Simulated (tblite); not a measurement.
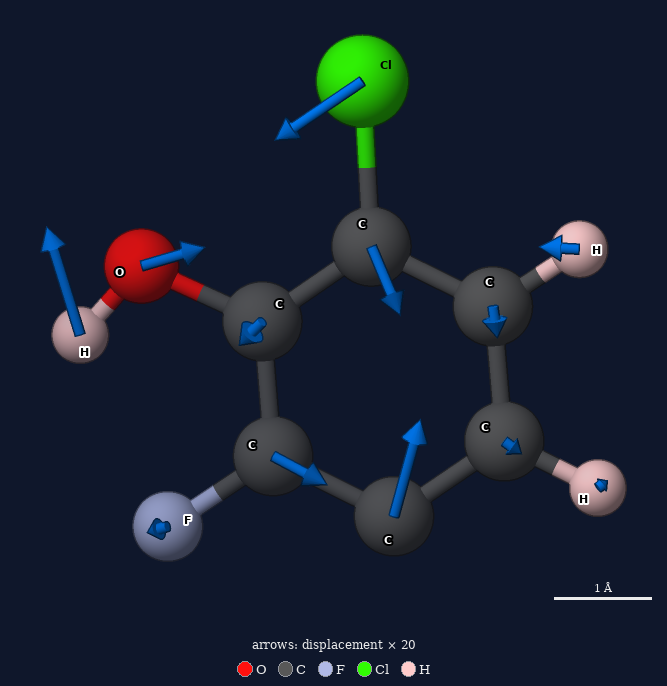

A relaxation of C6H3ClFO (multiplicity 2). The starting structure is drawn; blue arrows show the displacements, magnified 20 times. The two geometries are superimposed by the best rigid fit.

Style: ball-and-stick. Shown face on.

Theory: GFN2-xTB geometry optimisation, gas phase (tblite 0.8.0). 

What did the optimiser do to the structure, and how much energy did it gain?

The atom that moves furthest after the best rigid fit is an H atom (0.060 Å). By element the largest moves are H 0.060 Å, Cl 0.056 Å, C 0.055 Å, O 0.035 Å, F 0.014 Å. Among the contacts that change: C–C 1.399 → 1.359 Å, C–O 1.380 → 1.347 Å, C–F 1.326 → 1.354 Å, C–C 1.405 → 1.384 Å. Bond angles that change, for instance: C–C–C 119.6° → 123.8°, F–C–C 120.1° → 123.7°, O–C–C 118.3° → 121.8°. The energy falls by 15.3 kJ/mol in 17 geometry steps. Cost: 0.12 s on 1 thread of Arm Neoverse V1, on a shared host.
